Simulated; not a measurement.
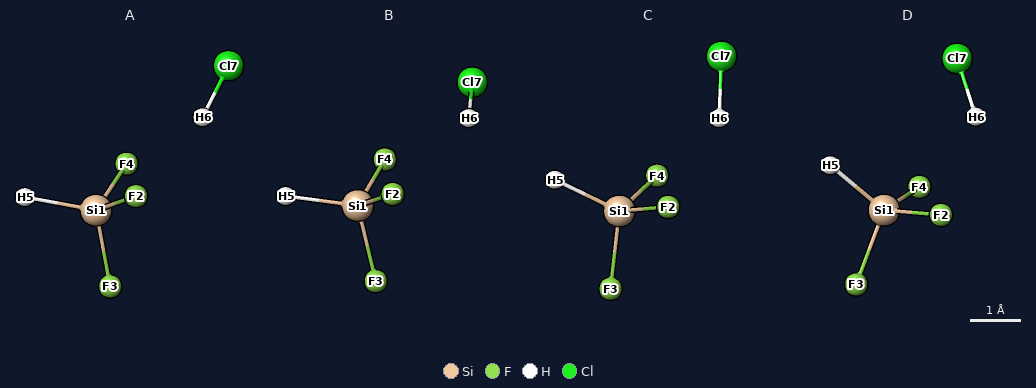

4 geometries from one relaxation of SiH2ClF3, in shuffled order. A ball-and-stick model, seen from a free direction.

The run was meant to prepare an end point of a later path (reaction) calculation, from a guessed geometry; whether the relaxed structure still is that end point isn't judged here.

The calculation used UKS BLYP-D4/def2-SVP. (collinear spin; force threshold 0.03 eV/Å; at most 50 steps)

Q: Put them in the order of the run, from the start to the converged end.

A: B, A, C, D. They are steps 0, 4, 10, 17, at +0.204 eV, +0.045 eV, +0.024 eV relative to the last. Cl7 moves most after the best rigid fit: 0.96 Å. By element the largest moves are Cl 0.96 Å, H 0.85 Å, F 0.83 Å, Si 0.20 Å. Among the contacts that change: Si1–F2 1.653 → 1.631 Å, H6–Cl7 1.315 → 1.303 Å, Si1–H5 1.476 → 1.471 Å, Si1–F4 1.610 → 1.614 Å. Bond angles that change, for instance: F2–Si1–F4 115.8° → 107.8°, F2–Si1–H5 108.1° → 111.2°, F4–Si1–H5 109.7° → 112.4°. After 16 accepted moves (17 points after the start) the energy has fallen by 0.204 eV. Largest force component: 0.75 eV/Å at the start, 0.015 eV/Å at the end. The line search rejected the trial step at point 15 of the run, counted from 0. The run took 43 s on 2 threads of Arm Neoverse V1 (shared host), peak memory 0.15 GiB.
